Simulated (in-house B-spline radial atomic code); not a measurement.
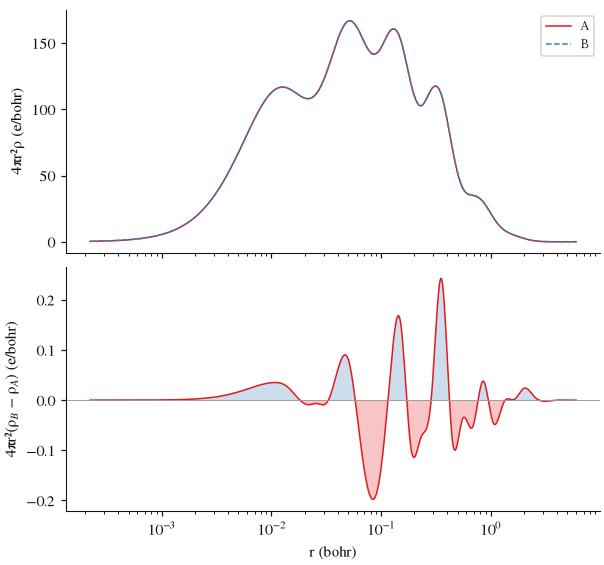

The Th⁸⁺ ion in [Xe] 4f14 5d10 6s2 6p2 (high spin) was computed by two methods: PBE; SCAN. Both runs are non-relativistic, spin-polarised and spherical. Computed with an in-house B-spline radial code.

The plot shows both radial densities and the radial density of run B less that of run A; on the logarithmic r axis, areas aren't charges.

A is PBE and B is SCAN.

Where does the charge move between the methods?

B holds 0.046 electrons more than A where the difference is positive (most at r = 0.35 bohr) and as many fewer where it is negative (most at r = 0.084 bohr), out of 82 electrons.

Cost: of two timed runs behind this, the shorter took 0.1 s of wall time and the longer 0.15 s, on one thread (processor not recorded).
